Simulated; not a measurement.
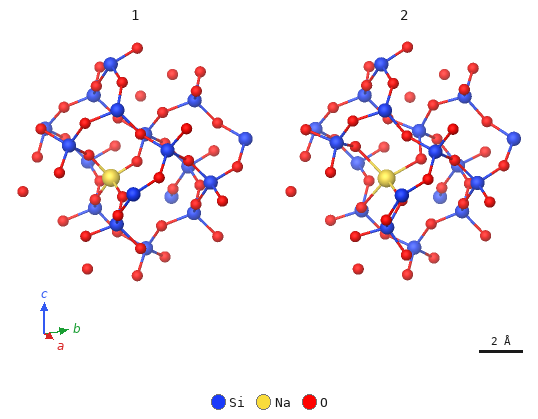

Two geometries of a defect cell of composition Si₅₃NaO₁₀₈ (cell charge −1), drawn at one scale. One is the start of a relaxation, the other its converged end. A ball-and-stick model of the atoms within 5.8 Å of the atom that moves most (axes of the cell of the calculation (origin shifted)), seen slightly off an axis.

All numbers below come from an electronic-structure code, DFT, PBEsol, PAW, plane waves. Settings: plane-wave cutoff 420 eV; k-point mesh 1 × 1 × 1; mesh shifted by (0.25, 0.25, 0.25); collinear spin; atoms relaxed in a fixed cell; force threshold 0.03 eV/Å; at most 80 steps.

Q: Which of the two is the end point?

A: Structure 2 is the relaxed one. The atom that moves furthest is an O atom (0.74 Å roughly along [1 2 0]). Largest moves by element: O 0.74 Å, Na 0.34 Å, Si 0.33 Å. The cell stays as it was. Among the contacts that change: Na–O 1.585 → 2.127 Å, Na–O 1.617 → 2.130 Å, Na–O 1.583 → 2.095 Å, Na–O 1.665 → 2.098 Å. Bond angles that change, for instance: Si–O–Na 144.5° → 124.1°, Si–O–Na 143.9° → 124.6°, Si–O–Na 142.6° → 124.2°. After 9 geometry steps the energy has fallen by 10.330 eV per cell of the calculation. Largest force component: 9.7 eV/Å at the start, 0.023 eV/Å at the end. Cost: 26 s on 1 × NVIDIA GB200 with 8 threads of Arm Neoverse-V2, peak memory 2.4 GiB.

Limits of the set-up: the cell is charged, on a uniform background, and energies carry no finite-size correction.
